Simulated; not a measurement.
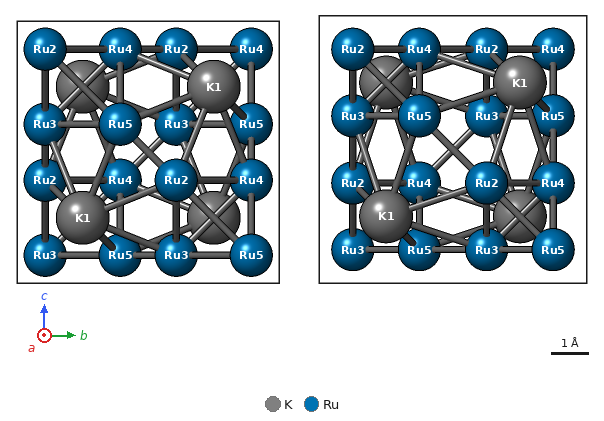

Two geometries of a crystal of KRu$_{4}$ (a generated structure, set up in F-43m) (coarse preliminary run), drawn at one scale. One is the start of a relaxation, the other its converged end. Style: ball-and-stick. Shown: the conventional cell (4 times the calculation's cell), along the a axis. Lengths and directions refer to the drawn axes.

Computed with DFT PBE, scalar-relativistic, plane waves, PAW. Set-up: plane-wave cutoff 420 eV; k-point mesh 4 × 4 × 4; occupations gaussian; smearing width 0.1 eV; no spin polarisation; cell and atoms relaxed; force threshold 0.04 eV/Å; at most 70 steps.

> Which one is relaxed?

The right one is the relaxed one. The largest moves relative to the cell, 0.24 Å, are those of Ru2, Ru3, Ru4 and Ru5. Ru5 goes along [−1 −1 1]. K stays in place. Cell: a = b = c 7.276 → 7.430 Å (+2.1 %). Volume +6.5 %. Near-neighbour distances that change, for instance: Ru2–Ru3 2.199 → 2.641 Å, Ru2–Ru3 (another image) 2.945 → 2.612 Å, K1–Ru2 2.985 → 3.082 Å. The space group stays F-43m (No. 216). Over 4 accepted moves (5 points after the start) the energy falls by 1113 meV per atom. The largest force component goes from 7.8 to 0.0019 eV/Å. Pressure: 39.78 GPa at the start and −0.20 GPa at the end. At 1 point the geometry stayed and the basis and grid were re-selected for the new cell (energy shift of 0.3 meV per atom at most each time). Cost: 19 s on 1 thread of Intel(R) Xeon(R) Platinum 8259CL CPU @ 2.50GHz (Skylake/Cascade Lake) (shared host), peak memory 0.38 GiB.
